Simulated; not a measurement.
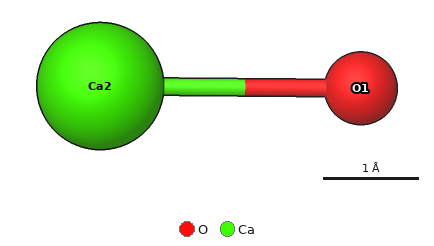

**Figure 1.** The structure as given in the input (ball-and-stick view, seen on its broad side; atoms are numbered from 1 in the order of the input). Sticks mark near contacts. Bond lengths as drawn: Ca–O 2.77 Å.

## Single-point calculation, with input and output: CaO

The run: single-point calculation of CaO (Calcium monoxide). Method and program: B3LYP/STO-3G, UKS.

A bond length was changed on purpose from its optimised value.

Log:
```
Functional definition: B3LYP
  name "B3LYP"
  parameter a0 = 0.2
  parameter ax = 0.72
  parameter ac = 0.81
  exchange = (1 - a0 - ax)*slater_x + ax*b88_x + a0*exact_x
  correlation = (1 - ac)*vwn_rpa_c + ac*lyp_c
346 factors; integrals over basis functions are off by at most 1.8e-7 eV
mean field evaluation 1: about -20247.9764 eV, gradient 3.1e1 eV
mean field evaluation 2: about -20007.6242 eV, gradient 1.4e2 eV
mean field evaluation 4: about -20238.5752 eV, gradient 2.8e1 eV
mean field evaluation 8: about -20264.1233 eV, gradient 1.3e0 eV
mean field evaluation 16: about -20265.2910 eV, gradient 2.6e0 eV
mean field evaluation 32: about -20266.0154 eV, gradient 3.0e-8 eV
mean field evaluation 64: about -20258.1408 eV, gradient 2.1e1 eV
mean field evaluation 96: about -20264.4741 eV, gradient 1.8e0 eV
mean field evaluation 128: about -20265.5780 eV, gradient 4.2e0 eV
mean field -20266.01536585 eV, -744.7623278963 hartree, gradient 9.3e-9 eV, S^2 1.024676; 11 other end points of the search recorded, 0 dependent functions left out
reference -20266.01538982 eV, -744.7623287774 hartree; 14, 14 occupied and 4, 4 virtual orbitals, 346 factors
Total energy: -20266.01538982 eV, -744.7623287774 hartree
```

This output came from the following input.

Input file:
```yaml
crystal:
  periodic: [false, false, false]
  atoms:
    - {symbol: O, position_ang: [0.000000, 0.000000, -0.922820]}
    - {symbol: Ca, position_ang: [0.000000, 0.000000, 1.845680]}
basis:
  gaussian:
    orbitals: STO-3G
magnetization:
  spin_polarized: true
  initial_magnetization: 0
hamiltonian:
  xc: {name: B3LYP}
accuracy: high
```

Launch command:
```bash
dft run molecule.yaml --threads 1 --pin off --max-ram 2610MiB --events-out events.jsonl --progress --plain --runs-dir runs
```

Summary:

```json
{"quantity": "outcome", "value": "converged"}
{"quantity": "total energy", "value": "−744.762329 hartree"}
{"quantity": "basis functions", "value": "18"}
{"quantity": "⟨S²⟩", "value": "1.025"}
{"quantity": "SCF solution under orbital rotations", "value": "stable"}
{"quantity": "hardware", "value": "1 thread of Arm Neoverse V1, 24 GiB of memory available, shared host"}
{"quantity": "wall time", "value": "9.9 s"}
{"quantity": "peak memory", "value": "0.13 GiB"}
```

Notes:

⟨S²⟩ is 1.02 against 0.00 for a pure state: the solution is spin-contaminated.
